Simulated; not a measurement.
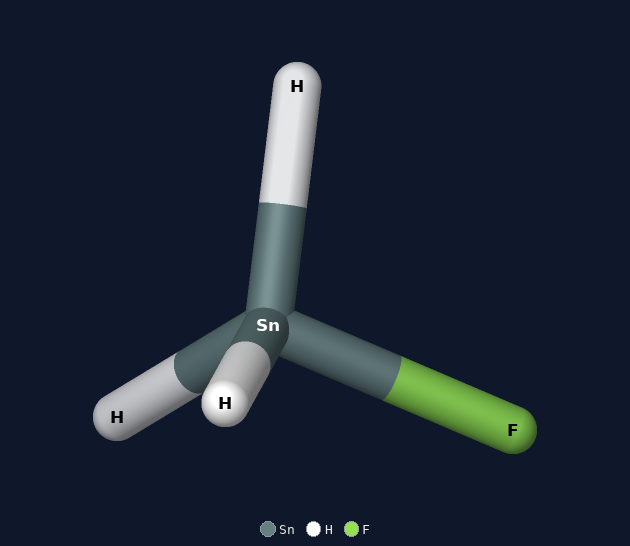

Computed geometry: PBE0-D4/def2-TZVP optimisation. Level of theory: RKS PBE0-D4/def2-TZVP, core potentials on Sn.

Computed properties:

The species is FH3Sn.
- dipole moment: 2.73 D
- harmonic zero-point energy: 57.8 kJ/mol

Run time: a run of the PBE0-D4/def2-TZVP vibrational analysis behind this (5 atoms in its input) took 6 s on 4 threads of AMD EPYC 9R45. The host was shared with other jobs. The program was a development build.
